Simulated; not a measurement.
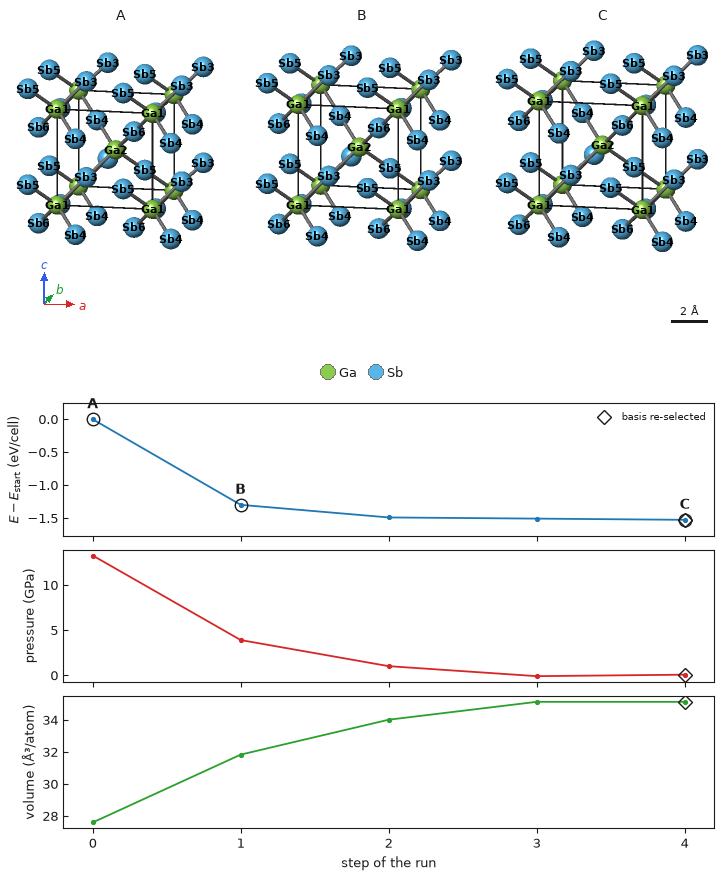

Frames of a relaxation of crystalline GaSb2 (built on the cuprite_224 type) (coarse preliminary run), marked on the history of the run. A ball-and-stick model of the cell of the calculation, seen slightly off an axis.

Case: anti-cuprite type (Pn-3m, No. 224).

Computed with an electronic-structure code, DFT PBE, scalar-relativistic, plane waves, PAW. Set-up: plane-wave cutoff 420 eV; k-point mesh 4 × 4 × 4; occupations gaussian; smearing width 0.1 eV; no spin polarisation; cell and atoms relaxed; force threshold 0.04 eV/Å; at most 70 steps.

> Describe the path.

After 3 accepted moves (4 points after the start) the energy has fallen by 1.524 eV per cell of the calculation. All forces vanish by symmetry, so only the cell relaxes. Pressure: 13.28 GPa at the start and 0.08 GPa at the end. At 1 point the geometry stayed and the basis and grid were re-selected for the new cell (energy shift of 18.4 meV per cell of the calculation at most each time). No atom moves by more than 0.005 Å relative to the cell. The volume changes by +27.3 %, with a = b = c 5.492 → 5.952 Å (+8.4 %). Some distances before and after: Ga1–Sb3 2.378 → 2.577 Å. The space group stays Pn-3m (No. 224). Energy changes below include the shifts from bases selected anew. From step 0 to 1: volume +15.3 %, energy −1.297 eV per cell of the calculation. From step 1 to 4: volume +10.4 %, energy −0.227 eV per cell of the calculation.

```csv
step,"E − E(0), meV/atom","pressure, GPa","volume, Å³/atom",note
0,0.00,13.28,27.603,
1,-216.10,3.92,31.840,
2,-247.96,1.03,34.021,
3,-250.91,-0.08,35.137,
4,-253.98,0.08,35.137,"same geometry, new basis"
```

Time and hardware: the PBE cell relaxation behind this (6 atoms in its input) took 20 s of wall time on one thread of Intel Xeon 6975P-C (Granite Rapids), with a peak memory of 0.53 GiB. Command: `dft run input.yaml --threads 1 --pin off --max-ram 2560MiB --backend cpu --events-out ev --progress --plain --runs-dir out`. The host was shared, and the program was a development build.
